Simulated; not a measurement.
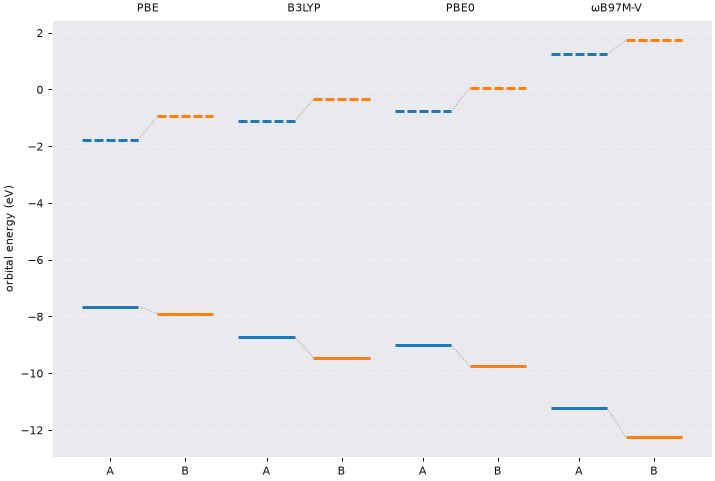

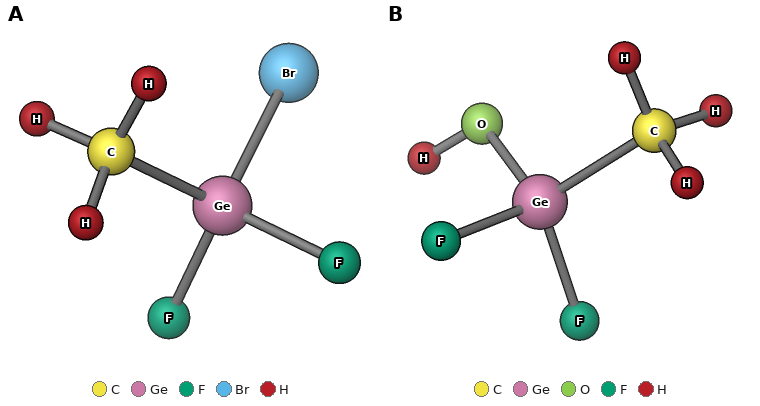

One change: A, CH₃BrF₂Ge (SMILES [CH3][Ge]([F])([F])[Br]), becomes B, CH₄F₂GeO (SMILES [CH3][Ge]([OH])([F])[F]). Br on Ge is replaced by OH. HOMO (solid) and LUMO (dashed) computed in def2-TZVPP at PBE0-D4/def2-TZVP geometries, both minima by their frequencies, gas phase. Empty levels above zero depend strongly on the basis.

> What does the change do to HOMO and LUMO?

PBE: the HOMO falls by 0.25 eV, the LUMO rises by 0.82 eV, and the separation goes from 5.89 to 6.95 eV. B3LYP: the HOMO falls by 0.73 eV, the LUMO rises by 0.75 eV, and the separation goes from 7.61 to 9.10 eV. PBE0: the HOMO falls by 0.75 eV, the LUMO rises by 0.81 eV, and the separation goes from 8.24 to 9.79 eV. ωB97M-V: the HOMO falls by 1.03 eV, the LUMO rises by 0.51 eV, and the separation goes from 12.47 to 14.00 eV.

> Do the functionals agree on the effect?

They agree on the direction for both levels; the HOMO shift lies between −1.03 and −0.25 eV and the LUMO shift between 0.51 and 0.82 eV, while the separations themselves differ by up to 7.1 eV between functionals.
